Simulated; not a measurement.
# Re(0001) / 5.5 Å vacuum / Rh(111): current against voltage

Aim: the current through Re(0001) / 5.5 Å vacuum / Rh(111) against voltage, with the density solved under bias.

Program: an electronic-structure code. Level of theory: plane-wave DFT, PBE, PAW files; density and current solved under bias between two reservoirs (Landauer), atoms on ideal sites; PAW set soft_1. Results are calculated unless marked as measured.

## Step 1: Starting point

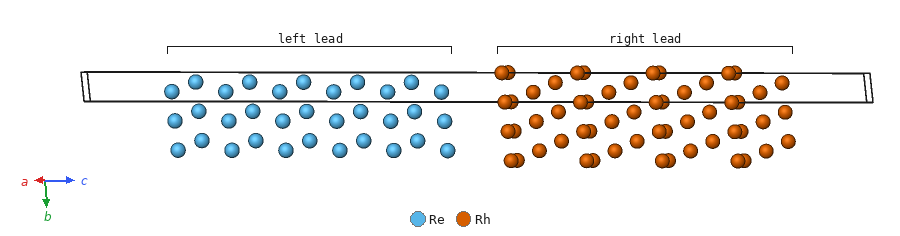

Start, viewed from the side, with the c axis across the page; rhenium blue, rhodium orange. 1×3×1 cells are drawn. Some periodic images of atoms are drawn too.

The cell holds 23 atoms: 11 Re and 12 Rh. Cell: a = 2.761 Å, b = 2.761 Å, c = 64.707 Å, α = 90.0°, β = 90.0°, γ = 120.0°. It derives from Re and Rh. Regions: left lead, 11 atoms (11 Re); right lead, 12 atoms (12 Rh). Vacuum lies along c.

## Step 2: The bias sweep

The density is solved on a 8×8 mesh with one point along the slab's normal, since vacuum closes the cell; the transmission takes a finer 18×18 mesh, because tunnelling weighs small parts of the zone. The current is taken at 300 K, and the energy step of 0.036 eV resolves that Fermi function; the density is filled with the wider smearing of 0.1 eV, which the coarser mesh needs. The outer part of each lead acts as a reservoir. Both signs of the bias are run because the two electrodes differ.

Input file input.yaml:

```yaml
crystal:
  lattice:
    - [2.7608, 0.0, 0.0]
    - [-1.3804, 2.3909229348, 0.0]
    - [0.0, 0.0, 64.7073477907]
  atoms:
    - { symbol: Re, position: [0.3333333333, 0.6666666667, 0.1081793682] }
    - { symbol: Re, position: [0.6666666667, 0.3333333333, 0.1426283153] }
    - { symbol: Re, position: [0.3333333333, 0.6666666667, 0.1770772623] }
    - { symbol: Re, position: [0.6666666667, 0.3333333333, 0.2115262094] }
    - { symbol: Re, position: [0.3333333333, 0.6666666667, 0.2459751565] }
    - { symbol: Re, position: [0.6666666667, 0.3333333333, 0.2804241036] }
    - { symbol: Re, position: [0.3333333333, 0.6666666667, 0.3148730507] }
    - { symbol: Re, position: [0.6666666667, 0.3333333333, 0.3493219978] }
    - { symbol: Re, position: [0.3333333333, 0.6666666667, 0.3837709448] }
    - { symbol: Re, position: [0.6666666667, 0.3333333333, 0.4182198919] }
    - { symbol: Re, position: [0.3333333333, 0.6666666667, 0.452668839] }
    - { symbol: Rh, position: [0.0, 0.0, 0.537666914] }
    - { symbol: Rh, position: [0.3333333333, 0.6666666667, 0.5698627065] }
    - { symbol: Rh, position: [0.6666666667, 0.3333333333, 0.6020584991] }
    - { symbol: Rh, position: [0.0, 0.0, 0.6342542916] }
    - { symbol: Rh, position: [0.3333333333, 0.6666666667, 0.6664500841] }
    - { symbol: Rh, position: [0.6666666667, 0.3333333333, 0.6986458767] }
    - { symbol: Rh, position: [0.0, 0.0, 0.7308416692] }
    - { symbol: Rh, position: [0.3333333333, 0.6666666667, 0.7630374617] }
    - { symbol: Rh, position: [0.6666666667, 0.3333333333, 0.7952332542] }
    - { symbol: Rh, position: [0.0, 0.0, 0.8274290468] }
    - { symbol: Rh, position: [0.3333333333, 0.6666666667, 0.8596248393] }
    - { symbol: Rh, position: [0.6666666667, 0.3333333333, 0.8918206318] }
kpoints:
  mp_grid: { grid: [8, 8, 1] }
hamiltonian:
  xc: pbe
  pseudopotentials: { kind: paw, paw: { folder: soft_1 } }
scf:
  occupations: { method: fermi_dirac, width: 0.1 }
  max_iter: 80
output:
  current_voltage:
    leads: [[4, 6], [16, 17]]
    bias: [0.5, -0.5, 1.0, -1.0]
    kmesh: [18, 18]
    de: 0.036
    electrode_ends: [10, 11]
  write_potential: true
  write_density: true
  volumetric_format: npy
  elf: true
```

Started as:

```
$ dft run input.yaml --threads 4 --pin off --max-ram 15360MiB --backend cpu --events-out ev --progress --plain --runs-dir out
```

Numbers of over 12 decimals in the logs are rounded to 6 here.

Log:

```text
Engine: dft, aarch64-unknown-linux-gnu
Pseudopotentials: kind: paw
Pseudopotential: Re, paw, valence charge 15, recommended cutoff 420 eV (normal), soft_1/Re.paw
Pseudopotential: Rh, paw, valence charge 17, recommended cutoff 420 eV (normal), soft_1/Rh.paw
Functional definition: PBE
  parameter kappa = 0.804
  parameter beta = 0.066725
  exchange = pbe_x(kappa = kappa, mu = beta*pi^2/3)
  correlation = pbe_c(beta = beta)
Crystal: 23 atoms, lattice volume = 427.124 Å³
Basis set: ecut = 420 eV, 8335 PW (Γ)
Bands: 222, of which v1, the nominal top of the filled ones, is band 185 counted from 1 (184 counted from 0)
Symmetry: 6 space group operations
Space group: P3m1 (ITA 156), of the structure as read, at distance tolerance 7.5e-5 Å
k-points: 10 of 64 (time reversal used)
Non-local potential: Re, projectors of the file, l = 0: 3, l = 1: 2, l = 2: 2, l = 3: 1
Non-local potential: Rh, projectors of the file, l = 0: 3, l = 1: 2, l = 2: 2, l = 3: 1
PAW form: soft (Blöchl's): semilocal exchange-correlation on the pseudo side does not see the compensation charge
PAW one-centre angular grid: Re, 590 points (default); XC on 64 Gauss nodes
PAW one-centre angular grid: Rh, 590 points (default); XC on 64 Gauss nodes
Initial wavefunctions: pseudopotential atomic-orbital guess
Functional: x = pbe(κ = 0.804, μ = 0.219515), c = pbe(β = 0.066725)
SCF iter   1: F=—  HF=-196410.087833 eV  |F-HF|=—  |Δ(HF+E_count)|=         —  Δρ=1.25e-1  dr2=8.88e3  ethr=3.10e-3  ⟨swp⟩=6.8  Hψ=8171  notcnv=0  defer=4
preconditioner: auto → LDOS  [metal: Δε(μ)=0.053 eV  Ē_g=5.469 eV  σ=0.100 eV  W_gap=0.13  n_scr=108 (ndim 8)  ℏωp=24.4 eV  f_vac=0.203  D(μ)=20.38/eV (n_scr^D=222)  β→1.0]
SCF iter   2: F=—  HF=-196405.880482 eV  |F-HF|=—  |Δ(HF+E_count)|=    4.21e0  Δρ=1.22e-1  dr2=2.76e3  ethr=3.10e-3  ⟨swp⟩=3.3  Hψ=5892  notcnv=0  defer=49
SCF iter   3: F=—  HF=-196393.172950 eV  |F-HF|=—  |Δ(HF+E_count)|=    1.27e1  Δρ=9.58e-3  dr2=1.09e1  ethr=3.10e-3  ⟨swp⟩=2.6  Hψ=4676  notcnv=0  defer=101
SCF iter   4: F=—  HF=-196393.123345 eV  |F-HF|=—  |Δ(HF+E_count)|=   4.96e-2  Δρ=3.69e-3  dr2=2.14e0  ethr=2.96e-3  ⟨swp⟩=1.5  Hψ=2321  notcnv=0  defer=100
SCF iter   5: F=—  HF=-196393.064632 eV  |F-HF|=—  |Δ(HF+E_count)|=   5.87e-2  Δρ=2.41e-3  dr2=7.26e-1  ethr=5.81e-4  ⟨swp⟩=2.0  Hψ=3250  notcnv=0  defer=100
SCF iter   6: F=—  HF=-196393.061067 eV  |F-HF|=—  |Δ(HF+E_count)|=   3.57e-3  Δρ=8.27e-4  dr2=9.87e-2  ethr=1.97e-4  ⟨swp⟩=1.7  Hψ=2496  notcnv=0  defer=100
SCF iter   7: F=—  HF=-196393.060588 eV  |F-HF|=—  |Δ(HF+E_count)|=   4.79e-4  Δρ=2.14e-4  dr2=1.51e-3  ethr=2.68e-5  ⟨swp⟩=1.8  Hψ=2493  notcnv=0  defer=100
SCF iter   8: F=—  HF=-196393.060512 eV  |F-HF|=—  |Δ(HF+E_count)|=   7.57e-5  Δρ=7.62e-5  dr2=1.77e-4  ethr=4.10e-7  ⟨swp⟩=2.3  Hψ=3288  notcnv=0  defer=97
[...]
bias -1 V, iteration  7: dr2 4.09e-7 eV, mean Fermi level 16.6354 eV
bias -1 V, iteration  8: dr2 1.17e-7 eV, mean Fermi level 16.6354 eV
bias -1 V, iteration  9: dr2 6.49e-9 eV, mean Fermi level 16.6354 eV
transmission: 156 of 1554 steps passed
transmission: 311 of 1554 steps passed
[...]
transmission: 1554 of 1554 steps passed
WARN: The output density's exchange-correlation potential varies sharply where the density is thin. Do not read a vacuum level from v_tot or v_xc, or from such a field of the output density. On a cell that repeats whose density bears no net charge and no dipole along the vacuum's axis use v_es (v_loc + v_h of the components); under efield.dipole_correction with no amplitude use v_es + v_field, which holds any externa [...]
SCF converged after 12 iterations
Free energy (F): -196393.060973 eV
Harris-Foulkes:  -196393.060973 eV  (|F-HF|=4.16e-8)
Internal energy: -196392.108237 eV  (E = F + TS)
E sigma→0 (E₀):  -196392.584605 eV
Entropy (-TS):   -0.952736 eV (-41.423 meV/atom)
Fermi energy:    16.635182 eV
--- Per-component energies (eV) ---
  E_band       = -4175.606406
  E_kinetic    = 12193.989688
  E_local      = -638668.643934  (includes V_loc(G=0)·N_el)
  E_nonlocal   = 4465.839377
  E_hartree    = 314596.537901
  E_xc         = -6338.564046
  E_vxc        = -6222.835064  (∫ρ·V_xc dr)
  E_paw        = -138992.232336  (= ΣΔE_a)
  E_vpaw       = -5136.983047  (= ΣTr[D̂ρ^β])
  E_aug_tail   = 0.001295  (compensation charges beyond the density's cutoff)
  E_ewald      = 256350.963817
  E_smearing   = -0.952736  (= −TS)
  E_closure    = -0.000000  (closes the sum)
  Σ components = -196393.060973   (vs F -196393.060973, Δ=0.00e0)
--- Band table (eV; the first three rows and the last of 10) ---
  k-point 0: bands = [... 181 lower, 15.5808, 15.7066, 15.7066, 15.7081, 15.7081, 15.7110, 15.7245, 15.7245, ... 33 higher]
  k-point 1: bands = [... 181 lower, 15.6908, 15.6991, 15.7129, 15.7307, 15.7754, 15.8409, 15.8567, 15.8774, ... 33 higher]
  k-point 2: bands = [... 181 lower, 15.9005, 15.9348, 15.9392, 15.9872, 16.1216, 16.2403, 16.2824, 16.2933, ... 33 higher]
  k-point 9: bands = [... 181 lower, 16.7508, 16.7880, 16.8476, 16.9170, 17.0171, 17.0413, 17.1114, 17.1529, ... 33 higher]
--- Current–voltage curve ---
  leads      : [4, 6] from 7.00 to 29.29 and [16, 17] from 34.79 to 57.71 Å, reservoirs outside 21.19 and 43.12
  electrodes : end at 29.29 and 34.79 Å
  density    : 244 bands, filled at a thermal energy of 1.000e-1 eV; current at 300 K
  bias (V)   current (A)   every other point   every other energy   edges, levels   drop (V)   electrons moved   misfit (meV)   iterations
        +0      0.0000e0            0.0000e0             0.0000e0        0.0000e0     +0.000            0.00e0          102.6   8
      +0.5     1.4915e-6           1.1851e-6            1.4917e-6       4.3323e-9     +0.485           5.90e-3          105.8   10
      -0.5    -1.3431e-6          -1.2787e-6           -1.3420e-6       2.4613e-8     -0.485          -6.21e-3           93.3   7
        +1     3.1328e-6           2.5280e-6            3.1377e-6       1.5846e-8     +0.969           1.13e-2          108.1   7
        -1    -2.6364e-6          -2.9037e-6           -2.6350e-6       1.5520e-9     -0.971          -1.24e-2           86.4   9
  At 0 V the conductance is 1.5763e-6 S, 2.3880e13 S/m².
```

Wall time 17 min (4 threads of Arm Neoverse V1, shared host); peak memory 2.9 GiB; 54 min of CPU time.

Reading the cycles: dr2 is the Hartree energy of the density residual (eV), the measure of convergence; HF is the Harris–Foulkes estimate of the energy, which meets the free energy F at convergence.

Numbers from this step:

```
free energy                               : -196393.0610 eV
energy at zero smearing                   : -196392.5846 eV
Fermi energy                              : 16.64 eV
conductance at 0 V                        : 2.39e13 S/m²
conductance at 0 V per cell               : 0.02034 G₀
current at 0.5 V                          : 1.49e-6 A
voltage drop at 0.5 V                     : 0.4848 V
current at -0.5 V                         : -1.34e-6 A
voltage drop at -0.5 V                    : -0.4846 V
current at 1 V                            : 3.13e-6 A
voltage drop at 1 V                       : 0.9693 V
current at -1 V                           : -2.64e-6 A
voltage drop at -1 V                      : -0.9712 V
cell area                                 : 6.601 Å²
I/V at the lowest positive bias, per cell : 0.03850 G₀
```

Cell area 6.601 Å². The current through one cell, I by bias:

| bias (V) | current through one cell, I (μA) |
| --- | --- |
| -1.000 | -2.64 |
| -0.500 | -1.34 |
| 0.000 | 0 |
| 0.500 | 1.49 |
| 1.000 | 3.13 |

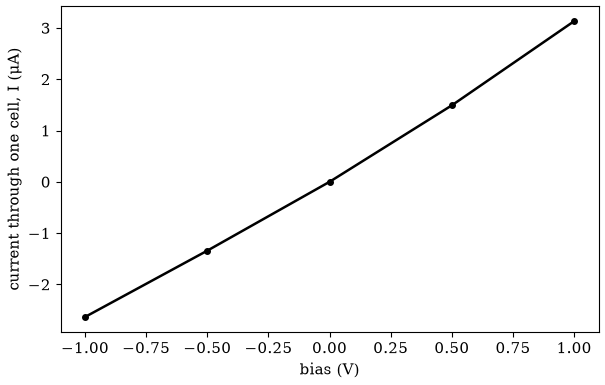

Current through one cell, I, plotted against bias.

Curves for up to five of the biases; the window between the two Fermi levels is ±V/2. The transmission per spin, zone mean by energy, zero at the mean Fermi level; read off at these points:

| energy (eV) | 0 V | 0.5 V | -0.5 V | 1 V | -1 V |
| --- | --- | --- | --- | --- | --- |
| -0.60 | - | - | - | 0.0349 | 0.0344 |
| -0.43 | - | 0.0665 | 0.0228 | 0.0357 | 0.0175 |
| -0.40 | - | 0.0498 | 0.0278 | 0.0386 | 0.0183 |
| -0.20 | 0.0307 | 0.0547 | 0.0225 | 0.0560 | 0.0576 |
| -0.07 | 0.0488 | 0.0415 | 0.0327 | 0.0474 | 0.0631 |
| 0.00 | 0.0160 | 0.0346 | 0.0394 | 0.0521 | 0.0367 |
| 0.04 | 0.0191 | 0.0279 | 0.0696 | 0.0512 | 0.0353 |
| 0.14 | 0.0239 | 0.0549 | 0.0339 | 0.0392 | 0.0294 |
| 0.20 | 0.0296 | 0.0180 | 0.0291 | 0.0336 | 0.0379 |
| 0.40 | - | 0.0251 | 0.0509 | 0.0319 | 0.0238 |
| 0.60 | - | - | - | 0.0237 | 0.0291 |
| 0.76 | - | - | - | 0.0527 | 0.0235 |

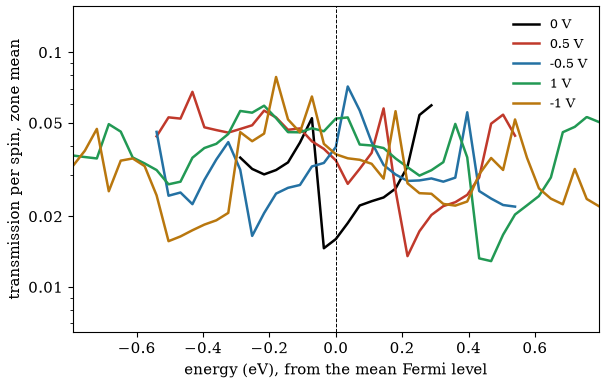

Transmission per spin, zone mean, plotted against energy.

The open channels of the leads at 0 V, zone mean by energy, zero at the Fermi level:

| energy (eV) | channels left | channels right |
| --- | --- | --- |
| -0.288 | 1.38 | 1.80 |
| -0.252 | 1.33 | 1.76 |
| -0.216 | 1.49 | 1.74 |
| -0.180 | 1.41 | 1.74 |
| -0.144 | 1.41 | 1.74 |
| -0.108 | 1.30 | 1.74 |
| -0.072 | 1.32 | 1.78 |
| -0.036 | 1.28 | 1.81 |
| 0.000 | 1.33 | 1.91 |
| 0.036 | 1.33 | 1.96 |
| 0.072 | 1.31 | 1.98 |
| 0.108 | 1.30 | 2.04 |
| 0.144 | 1.30 | 2.09 |
| 0.180 | 1.33 | 2.04 |
| 0.216 | 1.38 | 2.15 |
| 0.252 | 1.32 | 2.16 |
| 0.288 | 1.36 | 2.31 |

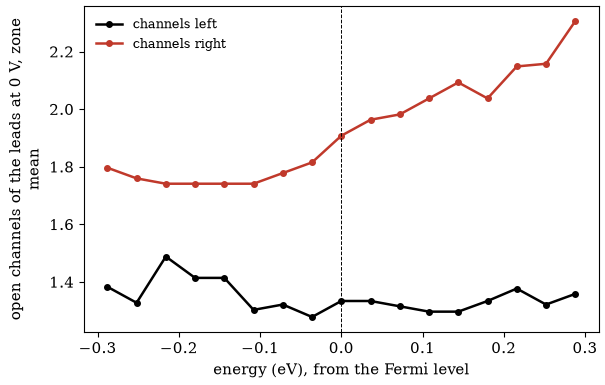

Open channels of the leads at 0 V, zone mean against energy.

Hartree potential energy less that at 0 V, planar mean against z:

| z (Å) | 0.5 V (eV) | -0.5 V (eV) | 1 V (eV) | -1 V (eV) |
| --- | --- | --- | --- | --- |
| 0 | 0.00705 | -0.0108 | 0.0177 | -0.0188 |
| 5 | 0.238 | -0.238 | 0.477 | -0.474 |
| 10 | 0.255 | -0.254 | 0.511 | -0.507 |
| 15 | 0.253 | -0.252 | 0.507 | -0.503 |
| 20 | 0.248 | -0.249 | 0.496 | -0.496 |
| 25 | 0.243 | -0.240 | 0.481 | -0.480 |
| 30 | 0.233 | -0.238 | 0.463 | -0.479 |
| 35 | -0.243 | 0.241 | -0.486 | 0.476 |
| 40 | -0.240 | 0.239 | -0.480 | 0.479 |
| 45 | -0.242 | 0.243 | -0.485 | 0.488 |
| 50 | -0.243 | 0.244 | -0.486 | 0.489 |
| 55 | -0.245 | 0.246 | -0.489 | 0.493 |
| 60 | -0.213 | 0.211 | -0.421 | 0.425 |

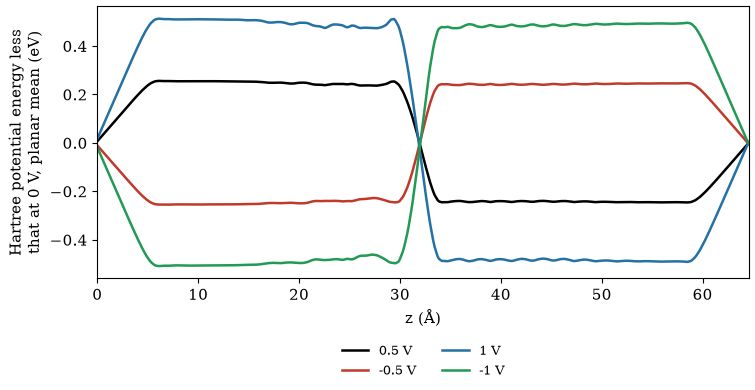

Hartree potential energy less that at 0 V, planar mean, plotted against z.

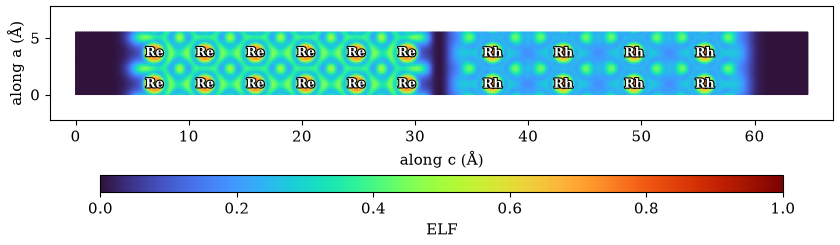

ELF in the ca plane at fractional y = 0.667, with atoms of Re and Rh within 0.2 Å of it. It is the smooth field of the valence electrons, not physical close to the nuclei.

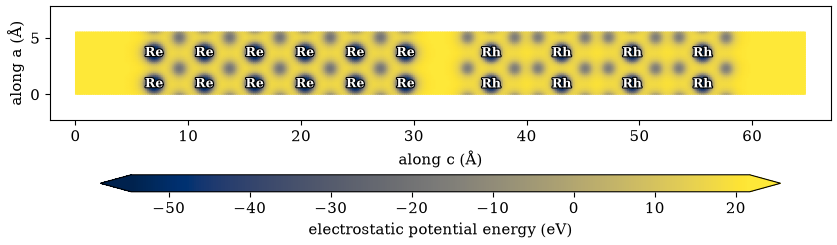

Electrostatic potential energy in the ca plane at fractional y = 0.667, with atoms of Re and Rh within 0.2 Å of it. With pseudopotentials it is smooth inside the atoms' cores, unlike the true potential.

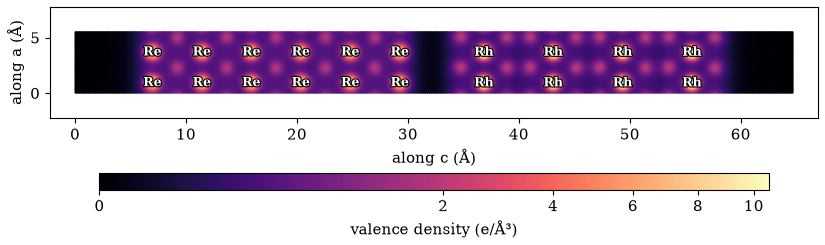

Valence density in the ca plane at fractional y = 0.667, with atoms of Re and Rh within 0.2 Å of it. It is the smooth field of the valence electrons, not physical close to the nuclei. The colour scale is stretched toward low values.

The biased cycles converged, and the potential of a lead differs from one period to the next by at most 108 meV, more than the few hundredths of an eV wanted.

By hand: at 1 V the transmission averages 0.0405 per spin between −V/2 and V/2, so I ≈ G0 T V = 7.748×10⁻⁵ S × 0.0405 × 1 V = 3.1e-6 A, against 3.1e-6 A from the program's sum.

## Step 3: Differences of the sweep

This step: plane-wave DFT, PBE, PAW files; density and current solved under bias between two reservoirs (Landauer), differences of the sweep; PAW set soft_1.

The dI/dV by differences by bias:

| bias (V) | dI/dV by differences (G0 a cell) |
| --- | --- |
| -0.750 | 0.0334 |
| -0.250 | 0.0347 |
| 0.250 | 0.0385 |
| 0.750 | 0.0424 |

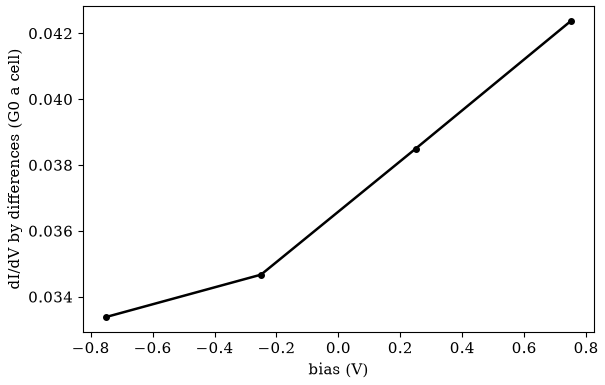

dI/dV by differences against bias.

Rectification, by row:

| \|V\| (V) | I(+V) / \|I(-V)\| |
| --- | --- |
| 0.5 | 1.11 |
| 1 | 1.188 |

## Step 4: Results

| Property | Result |
| --- | --- |
| conductance at 0 V | 2.4e13 S/m² |
| current density at -1 V | -3.99e13 A/m² |
| current density at -0.5 V | -2.03e13 A/m² |
| current density at 0.5 V | 2.26e13 A/m² |
| current density at 1 V | 4.75e13 A/m² |
| voltage drop at 1 V | 0.969 V |

**Reading.** The junction passes 4.7e13 A/m² at 1 V and has a conductance of 2.4e13 S/m² at 0 V. With 0.020 G0 per surface cell the junction is in the tunnelling regime. 96.9 % of the bias falls between the cuts in the two leads at 1 V, the rest at the reservoirs. From 0.5 to 1 V in size, I/V changes by a factor of 1.1 on the positive branch (near linear) and 0.98 on the negative one (near linear). The conductance at 0 V is 0.53 times I/V at 0.5 V: the 0 V transmission averaged over ±0.25 eV is 0.028; the step from there to 0.038 is the change of the transmission under bias. At ±1 V the two directions differ by 19 % (15 % on the half mesh), too little to show a rectification. The leads' potential fails to repeat by up to 108 meV, more than the few hundredths of an eV wanted. On every other k-point the current differs by up to 21 % (at 0.5 V), so the mesh isn't converged. Spin-orbit coupling is left out, which matters for Re. Rh(111) is stretched by 2.7 % in plane to fit Re(0001), at its own atomic volume.

[Logs are printed without paths, hosts, clocks, repeated set-up lines and the standing remarks that a program may print on its own settings, such as how far it seeks lower states.]

[Hosts, paths, dates, database ids (printed as entryN), source tags and the programs' standing remarks are cut or masked in the printed files.]
